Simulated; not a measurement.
## Run report: Os, atomic calculation

The neutral osmium atom in the configuration [Xe] 4f14 5d6 6s2 (high spin). Computed at this level: scalar-relativistic Kohn-Sham, PBEsol, spin-polarised, spherical densities, point nucleus (the in-house radial solver).

### Input file
```
Z 76
configuration [Xe] 4f14 5d6 6s2
relativity scalar-relativistic
functional pbe_sol,pbe_sol
spin polarised
nucleus point
c 137.035999084
```

Energies in input and log are in hartree, lengths in bohr.

### Output
```
1s      1   1.0000       -2714.07858350
2s      1   1.0000        -472.68698758
2p      1   3.0000        -411.59832751
3s      1   1.0000        -109.98673827
3p      1   3.0000         -92.05418495
3d      1   5.0000         -72.02586416
4s      1   1.0000         -23.19493260
4p      1   3.0000         -17.31337615
4d      1   5.0000         -10.01655020
4f      1   7.0000          -1.90985411
5s      1   1.0000          -3.38767321
5p      1   3.0000          -1.89878889
5d      1   5.0000          -0.26584359
6s      1   1.0000          -0.24712619
1s      2   1.0000       -2714.07861946
2s      2   1.0000        -472.67924053
2p      2   3.0000        -411.59202100
3s      2   1.0000        -109.98376775
3p      2   3.0000         -92.05090696
3d      2   5.0000         -72.02034421
4s      2   1.0000         -23.18750691
4p      2   3.0000         -17.30628862
4d      2   5.0000         -10.00814393
4f      2   7.0000          -1.89534674
5s      2   1.0000          -3.32561695
5p      2   3.0000          -1.81951621
5d      2   1.0000          -0.17812051
6s      2   1.0000          -0.19879662
Etot -17248.99604195814
Ekin 19121.447302514487
Encl -42759.41511785823
Eh 6722.289176420765
Exc -333.317403035157
err 1.440617145304051e-08
it 15
```

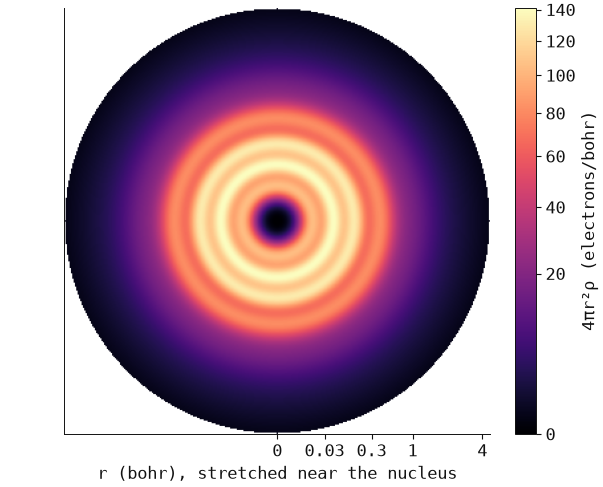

**Figure 1.** The radial density 4πr²ρ as a disc about the nucleus, with the radius drawn as r to the power 0.3. There are 4 maxima, at r = 0.0119, 0.0548, 0.153 and 0.398 bohr, parted by minima at 0.0229, 0.0983 and 0.282 bohr, inside which lie 1.9, 11.0 and 29.9 electrons. The configuration has 6 principal shells, so not every shell has a maximum of its own.

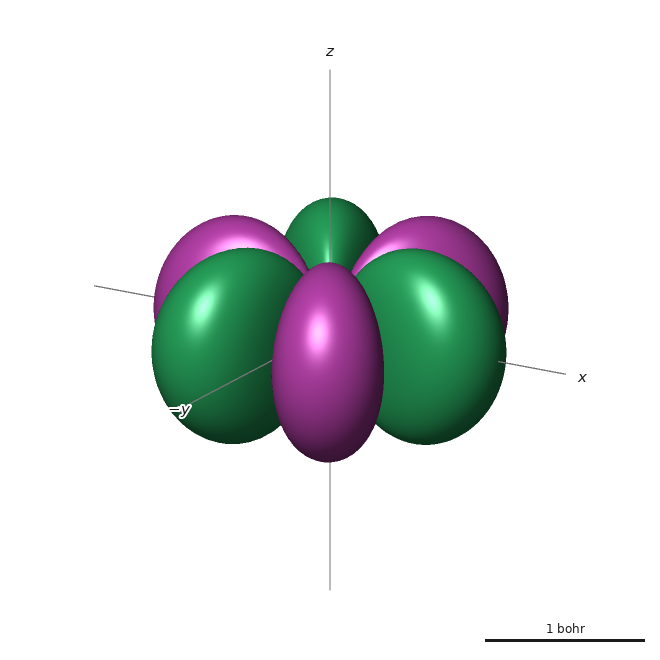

**Figure 2.** One occupied orbital of down spin is shown. The surface of constant |ψ| that holds about 95 % of the electron is drawn, green where ψ is positive and pink where it is negative. The radial function comes from the spherical calculation and is multiplied by a real spherical harmonic; the overall sign is chosen so that the largest lobe of P(r) is positive; at the scalar-relativistic level it is the large component. It is 4f(x(x²−3y²)) of down spin. It has three nodal planes that hold the z axis and no radial node. The maximum of P² lies at 0.405 bohr, ⟨r⟩ = 0.555 bohr, 90 % of the charge lies within 0.906 bohr, and the eigenvalue is −51.6 eV, with 7 electrons in the shell for this spin.

### Summary

```tsv
quantity	value
outcome	converged
total energy	−17248.9960 hartree
kinetic energy	19121.4473 hartree
electron–nucleus energy	−42759.4151 hartree
Hartree energy	6722.2892 hartree
exchange–correlation energy	−333.317403 hartree
radius at density 0.001 e/bohr³	4.60 bohr
SCF iterations	15
hardware	1 CPU thread, shared host
```

Timing: the run behind this took 0.35 s of wall time on one thread (processor not recorded).
